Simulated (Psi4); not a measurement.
**Single-point calculation of GeH$_{3}$O (part 1 of 2)**

- system: GeH$_{3}$O, multiplicity 2
- method: PBE0/def2-TZVP, UKS, dispersion D4 (Psi4 1.11)

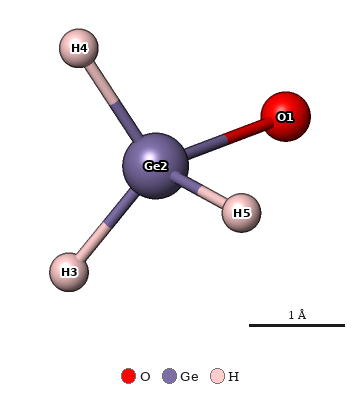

*The structure (ball-and-stick view, seen at a tilt; atoms are numbered from 1 in the order of the input). Sticks mark near contacts.*

Bond lengths as drawn: Ge–H 1.54 Å and Ge–O 2.06 Å.

**The input (geh3o.py)**
```python
import psi4

psi4.set_memory(1600000000)
psi4.set_num_threads(1)
psi4.set_output_file('output.dat', False)

m = psi4.geometry("""
0 2
O
Ge 1 2.0637
H 2 1.536205 1 109.65342
H 2 1.536228 3 111.52875 1 121.65504
H 2 1.537207 3 111.61489 4 125.60154
symmetry c1
""")

psi4.set_options(dict(basis='def2-TZVP', reference='uks'))

psi4.set_options({'reference': 'uhf', 'stability_analysis': 'follow', 'max_attempts': 5})
psi4.energy('scf')
psi4.set_options({'reference': 'uks', 'stability_analysis': 'none', 'guess': 'read', 'guess_mix': False})

energy_value = psi4.energy('PBE0-D4', molecule=m)
print(f'total energy {energy_value:.8f} hartree = {energy_value * 27.211386:.5f} eV')
for k, v in sorted(psi4.core.scalar_variables().items()):
    print(f'{k:45s} {v:18.10f}')
```

Launched with:
```bash
python geh3o.py
```

**Output**
```
Psi4 1.11 release

   => Loading Basis Set <=

    Name: DEF2-TZVP
    Role: ORBITAL
    Keyword: BASIS

         ---------------------------------------------------------
                                   SCF
                              UHF Reference
                        1 Threads,   1525 MiB Core
         ---------------------------------------------------------

  ==> Geometry <==

    Molecular point group: c1
    Full point group: C1

    Geometry (in Angstrom), charge = 0, multiplicity = 2:

       Center              X                  Y                   Z               Mass
    ------------   -----------------  -----------------  -----------------  -----------------
         O           -0.001101201664    -0.000602060772    -1.723319428362    15.994914619570
         GE          -0.001101201664    -0.000602060772     0.340380571638    73.921177761000
         H           -0.001101201664    -1.447314337750     0.857052023979     1.007825032230
         H           -1.217542393604     0.782540759812     0.857057082718     1.007825032230
         H            1.316890560117     0.718488211178     0.670247601687     1.007825032230

  Running in c1 symmetry.

  Rotational constants: A =      2.59754  B =      0.27528  C =      0.27522 [cm^-1]
  Rotational constants: A =  77872.21342  B =   8252.54700  C =   8250.84650 [MHz]
  Nuclear repulsion =  103.690782206789734

  Charge       = 0
  Multiplicity = 2
  Electrons    = 43
  Nalpha       = 22
  Nbeta        = 21

  ==> Algorithm <==

  SCF Algorithm Type is DF.
  DIIS enabled.
  MOM disabled.
  Fractional occupation disabled.
  Guess Type is SAD.
  Energy threshold   = 1.00e-06
  Density threshold  = 1.00e-06
  Integral threshold = 1.00e-12

  ==> Primary Basis <==

  Basis Set: DEF2-TZVP
    Blend: DEF2-TZVP
    Number of shells: 39
    Number of basis functions: 97
    Number of Cartesian functions: 109
    Spherical Harmonics?: true
    Max angular momentum: 3

   => Loading Basis Set <=

    Name: (DEF2-TZVP AUX)
    Role: JKFIT
    Keyword: DF_BASIS_SCF

  ==> Integral Setup <==

  DFHelper Memory: AOs need 0.031 GiB; user supplied 1.118 GiB.
  SCF_SUBTYPE=INCORE selected. In-core MEM_DF algorithm will be used.
  Using in-core AOs.

  ==> MemDFJK: Density-Fitted J/K Matrices <==

    J tasked:                   Yes
    K tasked:                   Yes
    wK tasked:                   No
    Memory [MiB]:              1144
    Algorithm:                 Core
    Schwarz Cutoff:           1E-12
    Mask sparsity (%):       0.8502
    Fitting Condition:        1E-10

   => Auxiliary Basis Set <=

  Basis Set: (DEF2-TZVP AUX)
    Blend: DEF2-UNIVERSAL-JKFIT
    Number of shells: 103
    Number of basis functions: 397
    Number of Cartesian functions: 524
    Spherical Harmonics?: true
    Max angular momentum: 5

  Minimum eigenvalue in the overlap matrix is 7.1025119905E-03.
  Reciprocal condition number of the overlap matrix is 1.5408474207E-03.
    Using symmetric orthogonalization.

  ==> Pre-Iterations <==

  SCF Guess: Superposition of Atomic Densities via on-the-fly atomic UHF (no occupation information).

   -------------------------
    Irrep   Nso     Nmo
   -------------------------
     A         97      97
   -------------------------
    Total      97      97
   -------------------------

  ==> Iterations <==

                           Total Energy        Delta E     RMS |[F,P]|

   @DF-UHF iter SAD: -2147.13463393234542   -2.14713e+03   0.00000e+00
   @DF-UHF iter   1: -2150.67401896356296   -3.53939e+00   2.79905e-02 DIIS/ADIIS
   @DF-UHF iter   2: -2151.17225061869249   -4.98232e-01   2.54424e-02 DIIS/ADIIS
   @DF-UHF iter   3: -2151.93485083577525   -7.62600e-01   1.69543e-03 DIIS/ADIIS
   @DF-UHF iter   4: -2151.94244911705118   -7.59828e-03   3.38920e-04 DIIS/ADIIS
   @DF-UHF iter   5: -2151.94317325183147   -7.24135e-04   1.25742e-04 DIIS/ADIIS
   @DF-UHF iter   6: -2151.94334489883431   -1.71647e-04   7.44280e-05 DIIS
   @DF-UHF iter   7: -2151.94347178771704   -1.26889e-04   4.42630e-05 DIIS
   @DF-UHF iter   8: -2151.94353820740935   -6.64197e-05   2.77455e-05 DIIS
   @DF-UHF iter   9: -2151.94357678509095   -3.85777e-05   1.26849e-05 DIIS
   @DF-UHF iter  10: -2151.94358521604045   -8.43095e-06   3.33106e-06 DIIS
   @DF-UHF iter  11: -2151.94358551037294   -2.94332e-07   1.11168e-06 DIIS
   @DF-UHF iter  12: -2151.94358553639586   -2.60229e-08   4.10136e-07 DIIS
  Energy and wave function converged.

    Wavefunction stable under totally symmetric rotations.
    Lowest totally symmetric eigenvalue: 0.000883
    Lowest UHF->UHF stability eigenvalues:
       A 0.000883

    Stability analysis over.

  ==> Post-Iterations <==

   @Spin Contamination Metric:   2.242228795E-02
   @S^2 Expected:                7.500000000E-01
   @S^2 Observed:                7.724222880E-01
   @S   Expected:                5.000000000E-01
   @S   Observed:                5.000000000E-01

    Orbital Energies [Eh]
    ---------------------

    Alpha Occupied:

       1A   -405.277167     2A    -52.183417     3A    -46.271687
       4A    -46.270846     5A    -46.270776     6A    -20.595555
       7A     -7.226650     8A     -5.202786     9A     -5.201863
      10A     -5.201805    11A     -1.678830    12A     -1.677242
      13A     -1.676755    14A     -1.672885    15A     -1.672439
      16A     -1.289297    17A     -0.741787    18A     -0.611785
      19A     -0.531150    20A     -0.522210    21A     -0.498682
      22A     -0.483216

    Alpha Virtual:

      23A      0.086506    24A      0.134813    25A      0.160866
      26A      0.167777    27A      0.282089    28A      0.282160
      29A      0.313458    30A      0.324057    31A      0.327940
      32A      0.403606    33A      0.500219    34A      0.502259
      35A      0.535327    36A      0.578775    37A      0.645446
      38A      0.660735    39A      0.671431    40A      0.693509
      41A      0.709181    42A      0.933783    43A      1.043538
      44A      1.044431    45A      1.095926    46A      1.121802
      47A      1.150470    48A      1.160084    49A      1.164547
      50A      1.167271    51A      1.326920    52A      1.350682
      53A      1.366240    54A      1.466080    55A      1.745450
      56A      1.747632    57A      1.968144    58A      1.998532
      59A      2.021984    60A      2.036567    61A      2.066524
      62A      2.165053    63A      2.195793    64A      2.226518
      65A      2.253462    66A      2.595015    67A      2.615795
      68A      2.624710    69A      2.743735    70A      2.827201
      71A      2.843828    72A      2.921887    73A      2.939628
      74A      3.067324    75A      3.084622    76A      3.105193
      77A      3.114252    78A      3.214247    79A      3.218298
      80A      3.533941    81A      4.735239    82A      4.790753
      83A      4.791788    84A      5.554411    85A      5.556493
      86A      5.567159    87A      5.571523    88A      5.628299
      89A      5.681687    90A      5.702813    91A      6.023557
      92A      6.697497    93A      6.698728    94A      6.834848
      95A      6.899784    96A      7.227696    97A     44.745343

    Beta Occupied:

       1A   -405.277529     2A    -52.183551     3A    -46.272223
       4A    -46.270882     5A    -46.270837     6A    -20.552223
       7A     -7.227365     8A     -5.204532     9A     -5.202011
      10A     -5.201857    11A     -1.679321    12A     -1.677284
      13A     -1.676894    14A     -1.672964    15A     -1.672497
      16A     -1.109855    17A     -0.740788    18A     -0.515960
      19A     -0.504749    20A     -0.455466    21A     -0.446863

    Beta Virtual:

      22A      0.095314    23A      0.104617    24A      0.135512
      25A      0.167212    26A      0.185721    27A      0.281642
      28A      0.282306    29A      0.323281    30A      0.324960
      31A      0.357167    32A      0.409490    33A      0.499458
      34A      0.508150    35A      0.534877    36A      0.580845
      37A      0.658127    38A      0.659964    39A      0.687690
      40A      0.721483    41A      0.791143    42A      0.952119
      43A      1.040504    44A      1.047833    45A      1.095813
      46A      1.127091    47A      1.152107    48A      1.158099
      49A      1.163210    50A      1.171467    51A      1.334136
      52A      1.349466    53A      1.370013    54A      1.467027
      55A      1.823797    56A      1.825288    57A      1.996650
      58A      2.003152    59A      2.026979    60A      2.042829
      61A      2.104547    62A      2.170554    63A      2.199158
      64A      2.253244    65A      2.254564    66A      2.598683
      67A      2.615629    68A      2.626614    69A      2.745845
      70A      2.848402    71A      2.856156    72A      2.941740
      73A      2.947359    74A      3.085980    75A      3.124563
      76A      3.150971    77A      3.172867    78A      3.213750
      79A      3.219298    80A      3.569522    81A      4.743183
      82A      4.790632    83A      4.791411    84A      5.616832
      85A      5.616961    86A      5.617198    87A      5.617765
      88A      5.681927    89A      5.695150    90A      5.727912
      91A      6.027718    92A      6.796525    93A      6.799061
      94A      6.928837    95A      6.936964    96A      7.273169
      97A     44.768545

    Final Occupation by Irrep:
              A
    DOCC [    21 ]
    SOCC [     1 ]
    NA   [    22 ]
    NB   [    21 ]

  @DF-UHF Final Energy: -2151.94358553639586

   => Energetics <=

    Nuclear Repulsion Energy =            103.6907822067897342
    One-Electron Energy =               -3206.6943218575297578
    Two-Electron Energy =                 951.0599541143442366
    Total Energy =                      -2151.9435855363958581

  UHF NO Occupations:
  HONO-2 :   20  A 1.9984692
  HONO-1 :   21  A 1.9913619
  HONO-0 :   22  A 1.0000000
  LUNO+0 :   23  A 0.0086381
  LUNO+1 :   24  A 0.0015308
  LUNO+2 :   25  A 0.0009550
  LUNO+3 :   26  A 0.0000932

Computation Completed

Properties will be evaluated at   0.000000,   0.000000,   0.000000 [a0]

Properties computed using the SCF density matrix

 Multipole Moments:

 ------------------------------------------------------------------------------------
     Multipole            Electronic (a.u.)      Nuclear  (a.u.)        Total (a.u.)
 ------------------------------------------------------------------------------------

 L = 1.  Multiply by 2.5417464519 to convert [e a0] to [Debye]
 Dipole X            :         -0.1423226            0.1024211           -0.0399015
 Dipole Y            :         -0.0778046            0.0559967           -0.0218078
 Dipole Z            :          2.2053832           -0.9637989            1.2415843
 Magnitude           :                                                    1.2424167

 ------------------------------------------------------------------------------------

	total time  =          2 seconds =       0.03 minutes

   => Loading Basis Set <=

    Name: DEF2-TZVP
    Role: ORBITAL
    Keyword: BASIS

   => PBE0-D4(BJ,EEQ)ATM: Empirical Dispersion <=

        a1 =       0.400856
        a2 =       5.029288
       alp =      16.000000
        s6 =       1.000000
        s8 =       1.200655
        s9 =       1.000000
        ga =       3.000000
        gc =       2.000000
        wf =       6.000000

         ---------------------------------------------------------
                                   SCF
                              UKS Reference
                        1 Threads,   1525 MiB Core
         ---------------------------------------------------------

  ==> Geometry <==

    Molecular point group: c1
    Full point group: C1

    Geometry (in Angstrom), charge = 0, multiplicity = 2:

       Center              X                  Y                   Z               Mass
    ------------   -----------------  -----------------  -----------------  -----------------
         O           -0.001101201664    -0.000602060772    -1.723319428362    15.994914619570
         GE          -0.001101201664    -0.000602060772     0.340380571638    73.921177761000
         H           -0.001101201664    -1.447314337750     0.857052023979     1.007825032230
         H           -1.217542393604     0.782540759812     0.857057082718     1.007825032230
         H            1.316890560117     0.718488211178     0.670247601687     1.007825032230

  Running in c1 symmetry.
```

Time and hardware: the Psi4 run behind this (5 atoms in its input) took 8.7 s of wall time on one thread of Intel Xeon 6975P-C (Granite Rapids). The host was shared with other jobs, which can slow a run.
